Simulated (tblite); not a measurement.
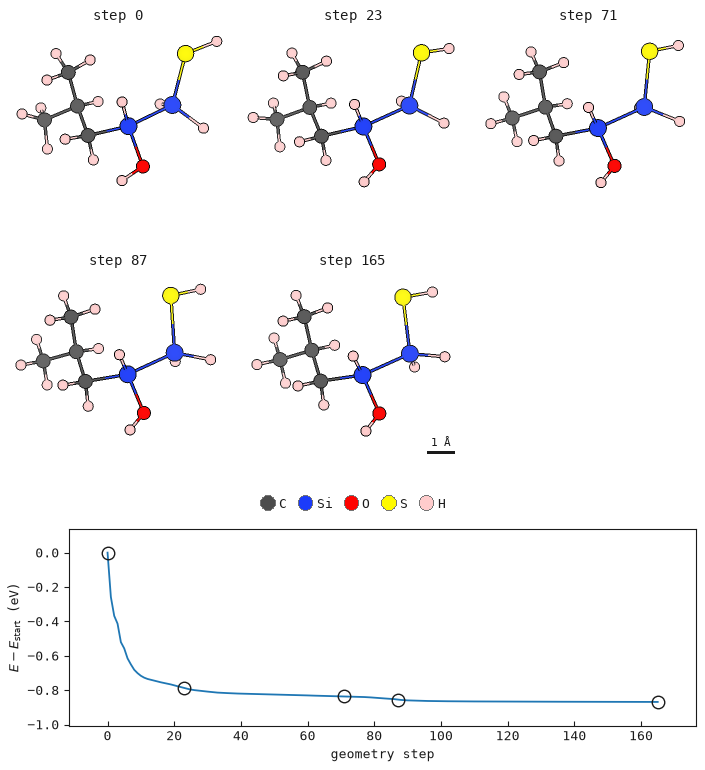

Frames of a relaxation of C$_{4}$H$_{14}$OSSi$_{2}$, marked on the history of the run. Style: ball-and-stick. Shown at a tilt.

Method: tblite 0.8.0, GFN2-xTB geometry optimisation, gas phase. 

### Describe the path.

The energy falls by 0.869 eV in 165 geometry steps. An H atom moves most after the best rigid fit: 1.18 Å. Largest moves by element: H 1.18 Å, S 1.07 Å, Si 0.27 Å, C 0.24 Å, O 0.12 Å. Near-neighbour distances that change, for instance: H–S 1.409 → 1.321 Å, O–Si 1.715 → 1.635 Å, C–Si 1.859 → 1.910 Å, C–H 1.140 → 1.088 Å. Bond angles that change, for instance: Si–O–H 108.1° → 122.0°, Si–S–H 109.6° → 96.2°, S–Si–H 113.0° → 103.6°. Among other motions, groups turn about Si–Si by about 40°, C–C by about 25°. From step 0 to 23: an H atom moves most (0.36 Å), energy −0.787 eV. From step 23 to 71: an H atom moves most (0.37 Å), energy −0.049 eV. From step 71 to 87: the S atom moves most (0.49 Å), energy −0.018 eV. From step 87 to 165: an H atom moves most (0.36 Å), energy −0.014 eV.

Timing: the GFN2-xTB geometry optimisation behind this (22 atoms in its input) needed 3.1 s of wall time on one thread of Arm Neoverse N1, with a peak memory of 0.18 GiB. The host was shared with other jobs, which can slow a run.
